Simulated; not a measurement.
# Ionisation potential and electron affinity of GeH (chair-type functionalised monolayer), part 2 of 2

Wanted: ionisation potential and electron affinity of GeH (chair-type functionalised monolayer) from density functionals and G0W0.

Density functionals and G0W0, plane waves, PAW, Coulomb interaction cut off across the vacuum. Known limits of the many-body steps: not at the basis limit; coarse mesh for a sheet; no spin-orbit coupling.

So far. Step 5 (PBE0, 6×6×1 mesh): The gap stands +1.55 eV against LDA. Step 6 (G0W0@LDA, 195 bands, 6×6×1 mesh): The gap on the mesh goes from 1.25 eV to 2.16 eV, a correction of +0.92 eV. The program marks an edge row as in doubt. Between the two edge states, bare exchange in place of the xc potential would open the gap by 5.26 eV, and correlation takes back 4.35 eV.

### Step 7. G0W0@LDA, 525 bands, 6×6×1 mesh

Level of this step: G0W0 on LDA, plane waves, PAW; PAW set soft_1.

Another rung: the empty bands reach about as high as the screening cutoff, so the two stay in balance.

The input, input.yaml:

```yaml
crystal:
  lattice:
    - [3.9656224036, 0.0, 0.0]
    - [-1.9828112018, 3.4343297434, 0.0]
    - [0.0, 0.0, 30.8]
  atoms:
    - { symbol: Ge, position: [0.3333333333, 0.6666666667, 0.5118603261] }
    - { symbol: Ge, position: [0.6666666667, 0.3333333333, 0.4881396739] }
    - { symbol: H, position: [0.3333333333, 0.6666666667, 0.5618823602] }
    - { symbol: H, position: [0.6666666667, 0.3333333333, 0.4381176398] }
  periodic: [true, true, false]
kpoints:
  mp_grid: { grid: [6, 6, 1] }
hamiltonian:
  xc: lda
  pseudopotentials: { kind: paw, paw: { folder: soft_1 }, xc_functional: pbe }
scf:
  occupations: { method: fixed }
gw:
  n_empty_bands: 510
  ecut_chi: 66.0
  qp_bands: [v2, c2]
  qp_kpoints: band_edges
  screening: { model: contour_deformation }
```

Run with:

```console
dft run input.yaml --threads 2 --pin off --max-ram 73728MiB --backend cuda --events-out ev --progress --plain --runs-dir out --devices 1 --max-vram 13GiB
```

Numbers of over 12 decimals in the logs are rounded to 6 here.

The program printed:

```text
GPUs: using 1 of 1 available (devices: 1).
[...]
GPU FFT provider: cuFFT
GPU libraries: cuBLAS 13.8.2, cuFFT 12.4.0, cuSOLVER 12.3.4
Crystal: 4 atoms, lattice volume = 419.473 Å³
Basis set: ecut = 420 eV, 8275 PW (Γ)
Bands: 19, of which v1, the nominal top of the filled ones, is band 15 counted from 1 (14 counted from 0)
Symmetry: 12 space group operations
[...]
k-points: 7 of 36
[...]
2    14     -7.5759   -16.1797     2.6254   -12.7123  0.6804    -8.4986    -8.4178  root
[...]
4    14     -7.5818   -16.1074     2.6077   -12.6644  0.6798    -8.4963    -8.4171  root
     4    15     -6.6739   -14.9030     1.4051   -13.1054  0.6877    -7.0790    -7.0664  root
     4    16     -1.2437    -5.5314    -3.3882    -9.5493  0.7246    -0.5759    -0.6139  root
     4    17     -1.0684    -8.5799    -4.0471   -13.4190  0.6922    -0.2028    -0.2764  root
[key lines of the parts left out:]
SCF converged after 7 iterations
Free energy (F): -8462.045873 eV
Fermi energy:    -4.967841 eV
```

It took 21 s on 1 × NVIDIA H100 80GB HBM3 (shared by 6 runs) with 2 threads of AMD EPYC 7R13 (Zen 3), shared host; peak memory 2.1 GiB.

This step gave:

```
bands summed                                 : 525
plane waves in the screening matrix          : 539
G0W0 gap on the mesh                         : 2.370 eV
k of the valence top                         : 0, 0, 0
k of the conduction bottom                   : 0, 0, 0
starting gap on the mesh                     : 1.245 eV
least direct G0W0 gap on the computed points : 2.370 eV
```

Against the run with 6×6×1 mesh, 180 empty bands, screening to 33 eV, PAW set soft_1 files, the gap moves by +0.21 eV.

### Step 8. G0W0@LDA, 1113 bands, 6×6×1 mesh

Edit input.yaml of step 7 so:

```diff
@@ -18,5 +18,6 @@
   occupations: { method: fixed }
+  convergence: { dr2_threshold: 1.0e-10 }
 gw:
-  n_empty_bands: 510
-  ecut_chi: 66.0
+  n_empty_bands: 1098
+  ecut_chi: 110.0
   qp_bands: [v2, c2]
```

The program printed:

```text
GPUs: using 1 of 1 available (devices: 1).
[...]
GPU FFT provider: cuFFT
GPU libraries: cuBLAS 13.8.2, cuFFT 12.4.0, cuSOLVER 12.3.4
Crystal: 4 atoms, lattice volume = 419.473 Å³
Basis set: ecut = 420 eV, 8275 PW (Γ)
Bands: 19, of which v1, the nominal top of the filled ones, is band 15 counted from 1 (14 counted from 0)
Symmetry: 12 space group operations
[...]
k-points: 7 of 36
[...]
3    17     -1.3654    -4.6325    -3.5210    -8.6741  0.7223    -0.8231    -0.8449  root
     4    14     -7.5817   -16.1074     2.4722   -12.6644  0.6778    -8.6768    -8.5525  root ?
     4    15     -6.6736   -14.9029     1.2486   -13.1053  0.6871    -7.2499    -7.2225  root
     4    16     -1.2436    -5.5311    -3.4819    -9.5489  0.7241    -0.6823    -0.7076  root
     4    17     -1.0681    -8.5797    -4.1981   -13.4188  0.6915    -0.3855    -0.4272  root
[key lines of the parts left out:]
SCF converged after 9 iterations
Free energy (F): -8462.045873 eV
Fermi energy:    -4.967574 eV
```

It took 38 s on 1 × NVIDIA H100 80GB HBM3 (shared by 6 runs) with 2 threads; peak memory 3.7 GiB.

This step gave:

| Quantity | Value |
| --- | --- |
| bands summed | 1113 |
| plane waves in the screening matrix | 1115 |
| G0W0 gap on the mesh | 2.391 eV |
| k of the valence top | 0, 0, 0 |
| k of the conduction bottom | 0, 0, 0 |
| starting gap on the mesh | 1.245 eV |
| least direct G0W0 gap on the computed points | 2.391 eV |

Against the run with 6×6×1 mesh, 510 empty bands, screening to 66 eV, PAW set soft_1 files, the gap moves by +0.02 eV.

### Step 9. G0W0@LDA, 2033 bands, 6×6×1 mesh

Edit input.yaml of step 8 so:

```diff
@@ -18,6 +18,5 @@
   occupations: { method: fixed }
-  convergence: { dr2_threshold: 1.0e-10 }
 gw:
-  n_empty_bands: 1098
-  ecut_chi: 110.0
+  n_empty_bands: 2018
+  ecut_chi: 165.0
   qp_bands: [v2, c2]
```

The program printed:

```text
GPUs: using 1 of 1 available (devices: 1).
[...]
GPU FFT provider: cuFFT
GPU libraries: cuBLAS 13.8.2, cuFFT 12.4.0, cuSOLVER 12.3.4
Crystal: 4 atoms, lattice volume = 419.473 Å³
Basis set: ecut = 420 eV, 8275 PW (Γ)
Bands: 19, of which v1, the nominal top of the filled ones, is band 15 counted from 1 (14 counted from 0)
Symmetry: 12 space group operations
[...]
k-points: 7 of 36
[...]
3    17     -1.3655    -4.6325    -3.5591    -8.6742  0.7230    -0.8645    -0.8830  root
     4    14     -7.5818   -16.1074     2.4069   -12.6644  0.6772    -8.7730    -8.6179  root ?
     4    15     -6.6739   -14.9030     1.1726   -13.1054  0.6870    -7.3363    -7.2989  root
     4    16     -1.2437    -5.5314    -3.5382    -9.5493  0.7241    -0.7445    -0.7640  root
     4    17     -1.0684    -8.5799    -4.2946   -13.4190  0.6915    -0.4959    -0.5239  root
[key lines of the parts left out:]
SCF converged after 7 iterations
Free energy (F): -8462.045873 eV
Fermi energy:    -4.967841 eV
```

It took 2.1 min on 1 × NVIDIA H100 80GB HBM3 (shared by 6 runs) with 2 threads; peak memory 8 GiB; 3.2 min of CPU time.

Numbers from this step:

```yaml
bands_summed: 2033
plane_waves_in_the_screening_matrix: 1919
g0w0_gap_on_the_mesh: 2.341 eV
k_of_the_valence_top: 0, 0, 0
k_of_the_conduction_bottom: 0, 0, 0
starting_gap_on_the_mesh: 1.245 eV
least_direct_g0w0_gap_on_the_computed_points: 2.341 eV
```

Against the run with 6×6×1 mesh, 1098 empty bands, screening to 110 eV, PAW set soft_1 files, the gap moves by −0.05 eV.

### Step 10. Edges on one scale

Energies in eV below the vacuum level of the top face. Times are wall times on 1 × NVIDIA H100 80GB HBM3 (shared by 6 runs) with 2 threads of AMD EPYC 7R13 (Zen 3), shared host, good to a factor of about two.

| level | mesh | ionisation potential | electron affinity | difference | time |
| --- | --- | --- | --- | --- | --- |
| LDA | 6×6×1 | 4.97 | 3.72 | 1.25 | 6.8 s |
| r2SCAN | 6×6×1 | 5.00 | 3.27 | 1.73 | 6 s |
| HSE06 | 6×6×1 | 5.22 | 3.05 | 2.17 | 21 s |
| PBE0 | 6×6×1 | 5.54 | 2.74 | 2.80 | 11 s |
| G0W0@LDA, 195 bands | 6×6×1 | 4.85 | 2.69 | 2.16 | 9 s |
| G0W0@LDA, 525 bands | 6×6×1 | 5.23 | 2.86 | 2.37 | 21 s |
| G0W0@LDA, 1113 bands | 6×6×1 | 5.43 | 3.04 | 2.39 | 38 s |
| G0W0@LDA, 2033 bands | 6×6×1 | 5.53 | 3.18 | 2.34 | 2.1 min |

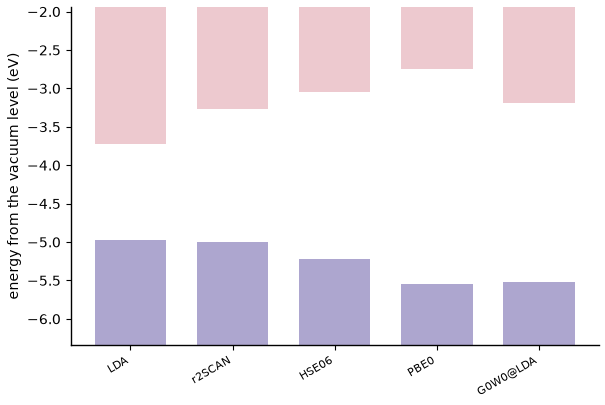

Valence (lower) and conduction (upper) bands against the vacuum level.

### Step 11. Results

```
LDA                                            : IP 4.97 eV, EA 3.72 eV
r2SCAN                                         : IP 5.00 eV, EA 3.27 eV
HSE06                                          : IP 5.22 eV, EA 3.05 eV
PBE0                                           : IP 5.54 eV, EA 2.74 eV
G0W0@LDA, 2033 bands (short of the band limit) : IP 5.53 eV, EA 3.18 eV
estimated G0W0 limit                           : IP 5.64 eV, EA 3.36 eV
known limits                                   : not at the basis limit; coarse mesh for a sheet; no spin-orbit coupling
```

In words: From 195 to 2033 bands the ionisation potential grows by +0.68 eV while the gap changes by +0.18 eV. A line in one over the bands estimates limits of 5.64 eV and 3.36 eV; the pair below gives 5.61 eV for the first. Against LDA, G0W0 at that limit moves the valence edge by −0.67 eV and the conduction edge by +0.36 eV. Absolute G0W0 levels, the valence edge above all, usually converge more slowly with bands than the gap, and all values hold for this one mesh. The mesh in the plane is coarse for a sheet; gap and any exciton binding can still move on denser ones. The many-body steps are scalar-relativistic: spin-orbit coupling is not in them. The program marks a band-edge row as in doubt, so the gap is less sure than its digits.

[Paths, hosts, dates, memory and timing lines, banners, echoed tables and standing remarks are left out of the program output.]

[Logs are printed without paths, hosts, clocks, repeated set-up lines and the standing remarks that a program may print on its own settings, such as how far it seeks lower states.]

[Runs of the session that timed out or met a known fault of the program may be left out.]

[Cells called generated may have been cut or substituted from an entry of the Crystallography Open Database or the Materials Project.]

[Hosts, paths, dates, database ids (printed as entryN), source tags and the programs' standing remarks are cut or masked in the printed files.]
